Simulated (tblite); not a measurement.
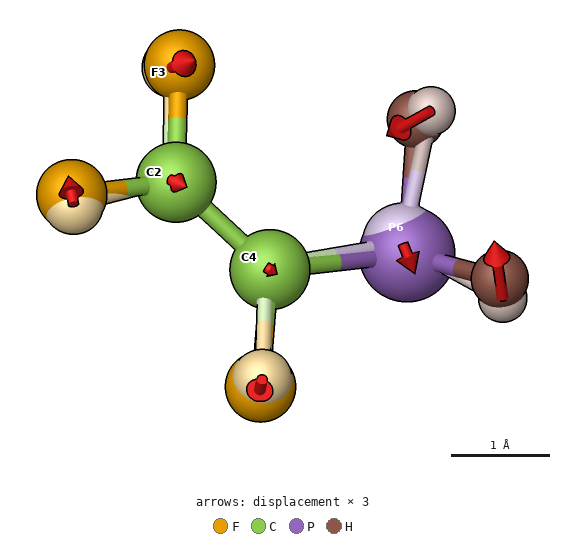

A relaxation of C2H2F3P. The starting structure is drawn faded, the final one solid; red arrows show the displacements, magnified 3 times. The two geometries are superimposed by the best rigid fit.

A ball-and-stick model, seen at a tilt.

Level of theory: tblite 0.8.0, GFN2-xTB geometry optimisation, gas phase. 

Q: What happened in the run?

A: An H atom moves most after the best rigid fit: 0.26 Å. Largest moves by element: H 0.26 Å, F 0.18 Å, P 0.12 Å, C 0.08 Å. Among the contacts that change: H–P 1.421 → 1.391 Å, C–F 1.346 → 1.323 Å, C–F 1.367 → 1.346 Å, C–C 1.338 → 1.328 Å. Bond angles that change, for instance: F–C–F 120.4° → 111.0°, F–C–C 119.1° → 127.1°, C–P–H 98.5° → 93.1°. Over 42 geometry steps the energy falls by 4.85 kcal/mol. The run took 0.22 s on 1 thread of Arm Neoverse N1, with other jobs on the host.
